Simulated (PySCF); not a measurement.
# BH4In: what the fields show

The calculation's input:

```
# BH4In
from pyscf import gto, dft

mol = gto.M(
    atom='''
B   -0.386661  -0.932473  -0.374033
In  -0.859916   1.368494  -0.841557
H    0.626394  -0.211598  -0.182780
H   -1.309090  -0.498632   0.363136
H   -0.146959  -2.098039  -0.136913
H   -0.746942  -0.775966  -1.569100
''',
    ecp={'In': 'def2-svp'},
    verbose=3,
    max_memory=3720,
    charge=0,
    spin=0,
    basis='def2-tzvpd',
)

mf = dft.RKS(mol, xc='pbe0')
mf = mf.density_fit(auxbasis='def2-universal-jkfit')
mf.conv_tol = 1e-09
mf.max_cycle = 100
mf.grids.level = 3
mf.kernel()
if not mf.converged:
    mf = mf.newton().run(mf.mo_coeff, mf.mo_occ)

e_final = mf.e_tot
print(f'total energy: {e_final:.8f} hartree')
grad = mf.nuc_grad_method().kernel()
dip = mf.dip_moment()
pop, q = mf.mulliken_pop()
```

Launched as:

```sh
OMP_NUM_THREADS=2 python calc.py
```

Geometry: PBE0-D4/def2-SVP; core potentials replace the inner electrons of In.

Level of theory: Gaussian-basis quantum chemistry of an isolated molecule with PySCF, energy and nuclear gradient, functional PBE0 (PySCF 2.14.0).

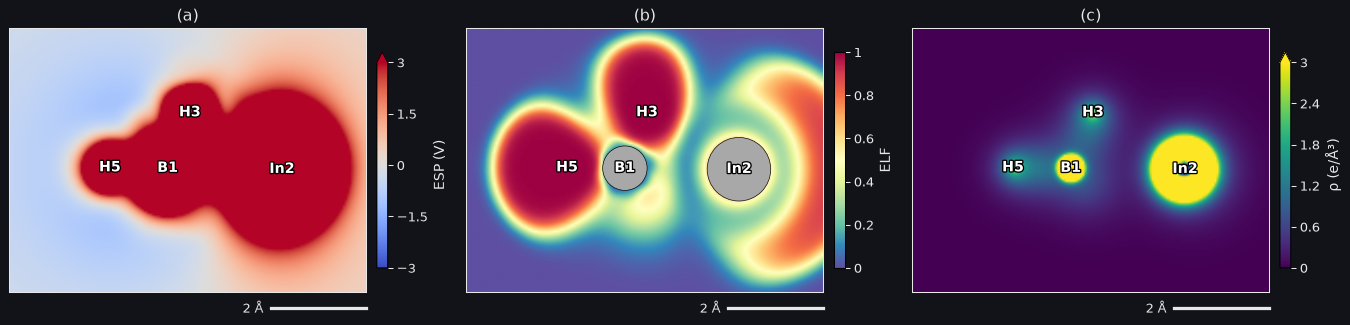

Figure 1. (a) molecular electrostatic potential; (b) ELF; (c) electron density on the plane of atoms In2, B1 and H3. Grey discs cover the atomic cores in the ELF map.

**Read the bonding off the picture.**

- The section cuts through B, In and H sites.
- In–B (2.40 Å): ρ at the midpoint is about 0.33 e/Å³; the ELF is about 0.15 at the midpoint.
- B–H (1.21 Å): ρ at the midpoint is about 1.2 e/Å³; the ELF climbs to about 1 towards the hydrogen, as it does in any bond to H (a covalent bond by its length).
- In this plane, outside the dense part of the molecule, the potential is most negative (−1.1 V) near H5.

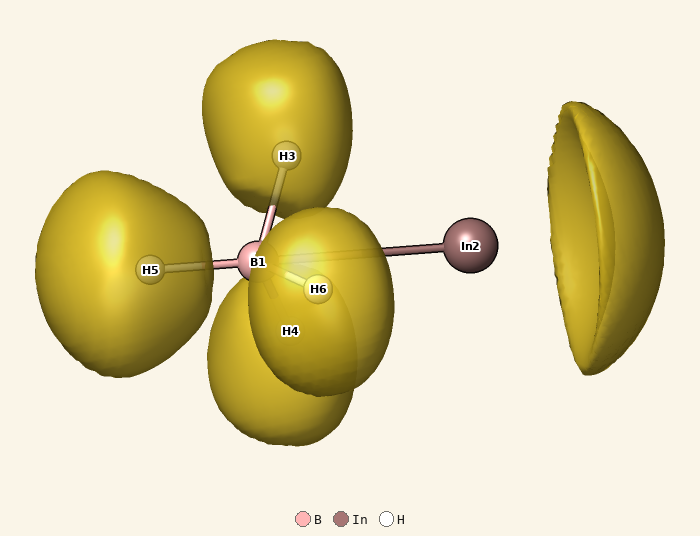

Figure 2. Isosurface of the electron localisation function at 0.8 (yellow), seen at an oblique angle. Core shells and regions of very low density are left out.

**Where are the electrons localised?**

The ELF exceeds this value in four regions around hydrogen nuclei and one lobe on In, pointing away from the bonds (lone pairs).

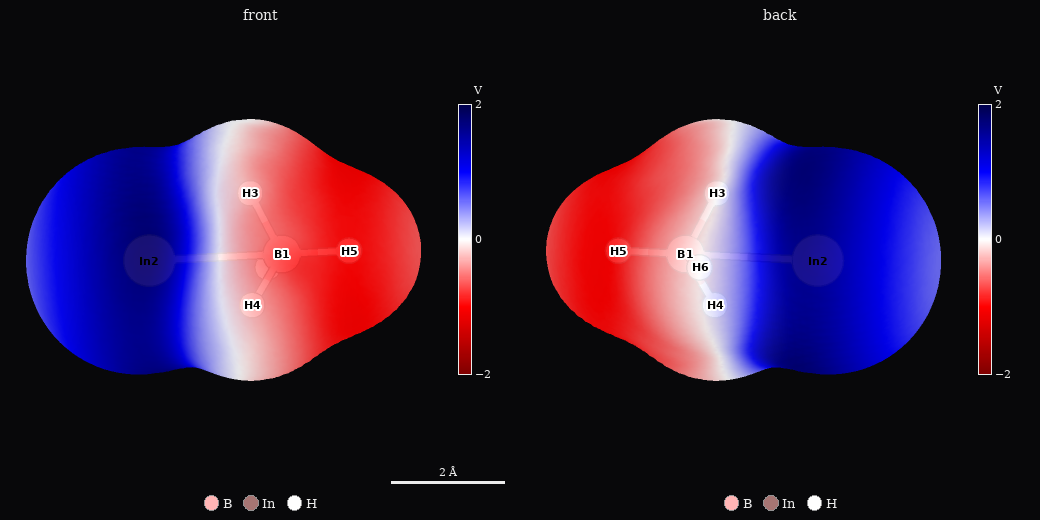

Figure 3. The electrostatic potential painted on the density surface at 0.002 e/bohr³, seen from the front and from behind; the colour scale runs from red (negative) to blue (positive).

**Describe the electrostatic potential map.**

The most negative region (about −1.0 V, or −23 kcal/mol for a unit charge) lies over H5, the most positive (about +1.8 V, or +42 kcal/mol for a unit charge) over In2.

Cost: the PySCF run behind this (6 atoms in its input) took 24 s of wall time on 2 threads of Intel Xeon at 2.5 GHz (Skylake/Cascade Lake). The host was shared with other jobs.
